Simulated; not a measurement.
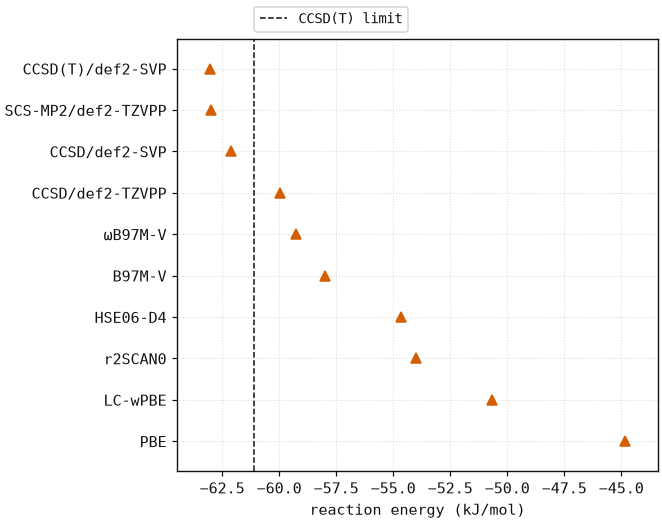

Electronic reaction energy of CH₆BClSi (BC[SiH2]Cl) + C₂H₉GeN (CC[NH][GeH3]) → C₂H₁₀ClGeNSi (CC[N]([GeH3])[SiH2]Cl) + CH₅B (BC) (SMILES in brackets) at several levels (functionals in def2-TZVPP unless a basis is named), isolated molecules at PBE0-D4 triple-zeta geometries, minima by their frequencies, no zero-point or thermal terms. The line is frozen-core CCSD(T) at the basis limit (MP2 extrapolated from triple and quadruple zeta, plus CCSD(T) less MP2 in a smaller set). No dispersion term is added to r2SCAN0, LC-wPBE and PBE. The distance of CCSD(T)/def2-SVP, SCS-MP2/def2-TZVPP, CCSD/def2-SVP and CCSD/def2-TZVPP to the limit includes basis error.

### What do zero-point energy and temperature add?

Zero-point change −2.9 kJ/mol; at 298.15 K and 1 bar the CCSD(T) limit plus thermal terms gives an enthalpy of reaction of −62.6 and a free energy of −61.6 kJ/mol (harmonic PBE0-D4 modes, ideal gas).

### Give the values.

| level | kJ/mol | less CCSD(T) limit |
| --- | --- | --- |
| CCSD(T)/def2-SVP | −63.0 | −1.9 |
| SCS-MP2/def2-TZVPP | −63.0 | −1.9 |
| CCSD/def2-SVP | −62.1 | −1.0 |
| CCSD/def2-TZVPP | −60.0 | 1.1 |
| ωB97M-V | −59.3 | 1.9 |
| B97M-V | −58.0 | 3.1 |
| HSE06-D4 | −54.7 | 6.4 |
| r2SCAN0 | −54.0 | 7.1 |
| LC-wPBE | −50.7 | 10.5 |
| PBE | −44.9 | 16.3 |
| CCSD(T) limit | −61.1 | 0.0 |

Known limits of this run: no scalar relativity up to krypton; outer-core shells are correlated without core-valence functions, which makes the correlated values less sure; one conformer of each flexible molecule.
